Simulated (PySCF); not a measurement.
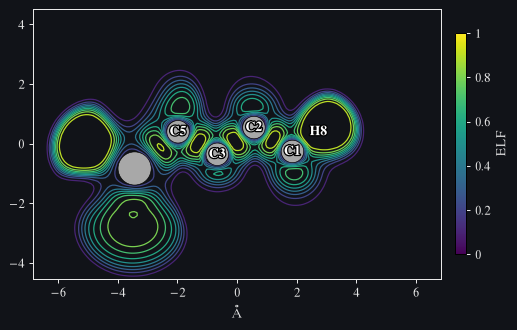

Figure. C$_{4}$H$_{10}$ClFGe. ELF on the plane of atoms C2, C3 and C5. Grey discs cover the atomic cores.

Geometry: GFN2-xTB.

Computed with PySCF 2.14.0, PBE0/def2-SVPD, SCF density, gas phase.

Input

```
{"job": {"kind": "uv", "xc": "PBE0", "basis": "def2-SVPD", "nstates": 8, "ntriplets": 3}, "charge": 0, "multiplicity": 1}
C     -2.539986     0.617010     0.375763
C     -1.473678    -0.266755    -0.260476
C     -0.065877     0.192870     0.093327
F      0.133944     0.030606     1.466023
C      1.033109    -0.588288    -0.603150
Ge     2.751770    -0.295319     0.363541
Cl     3.157779     1.767396     0.358873
H     -3.532733     0.250343     0.127465
H     -2.429466     0.615644     1.457284
H     -2.450433     1.641225     0.020150
H     -1.596763    -1.296838     0.081332
H     -1.571003    -0.252199    -1.347451
H      0.051092     1.269136    -0.083516
H      1.112285    -0.272120    -1.642724
H      0.791901    -1.651403    -0.593281
H      3.895317    -0.978632    -0.360828
H      2.725744    -0.770647     1.789896
```

Launched as:

```sh
OMP_NUM_THREADS=1 python probes_run.py task.json out
```

### What does the map show?

The section cuts through C and H sites. C–C (1.52 Å): the ELF peaks at about 0.95 between the atoms, as expected for a covalent bond. C–H (1.09 Å): the ELF climbs to about 1 towards the hydrogen, as it does in any bond to H (a covalent bond by its length). The ELF also peaks beside Cl7, away from the bonds: lone-pair regions.

Cost: the TDDFT PBE0/def2-SVPD run behind this (17 atoms in its input) took 2.3 min (wall time) on one thread of Arm Neoverse N1, with a peak memory of 1 GiB. The host was shared with other jobs.
